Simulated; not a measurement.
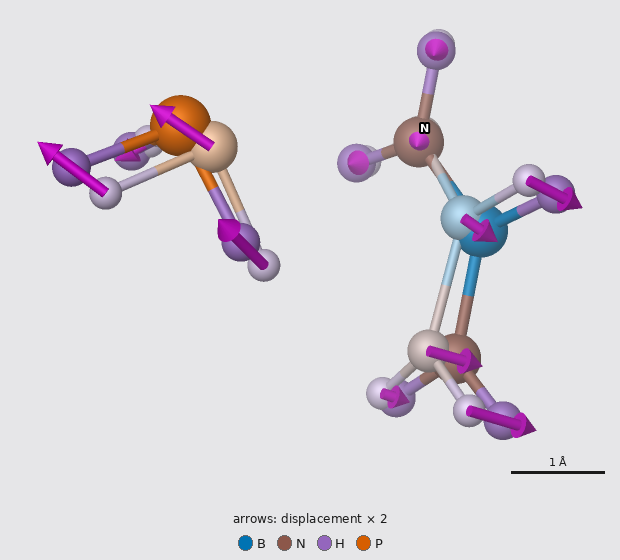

A relaxation of BPN₂H₈. The starting structure is drawn faded, the final one solid; purple arrows show the displacements, magnified 2 times. The two geometries are superimposed by the best rigid fit.

A ball-and-stick model, seen at a tilt.

The run was meant to prepare an end point of a later path (reaction) calculation, from a guessed geometry; whether the relaxed structure still is that end point isn't judged here.

These are results of an electronic-structure code, RKS B3LYP-D4/6-31G*, not measurements. Settings: no spin polarisation; force threshold 0.03 eV/Å; at most 50 steps.

Q: Describe the change and its energy.

A: After 9 geometry steps the energy has fallen by 5.00 kcal/mol. The largest force component goes from 1.9 to 0.029 eV/Å. The forces were under the threshold at step 7 (counted from 0), but the run went on from there. The atom that moves furthest after the best rigid fit is an H atom (0.50 Å). By element the largest moves are H 0.50 Å, P 0.41 Å, N 0.35 Å, B 0.24 Å. Among the contacts that change: B–N 1.483 → 1.416 Å, B–N 1.409 → 1.418 Å.

Limits of the set-up: the start holds two separate molecules, 2.3 Å apart at their closest, whose relative position is a soft coordinate.

Run time: the B3LYP-D4/6-31G* relaxation behind this (12 atoms in its input) took 40 s on one thread of Arm Neoverse V1, with a peak memory of 0.16 GiB. The command was `dft run input.yaml --threads 1 --pin off --max-ram 2048MiB --backend cpu --events-out ev --progress --plain --runs-dir out`. The host was shared with other jobs. The program was a development build.
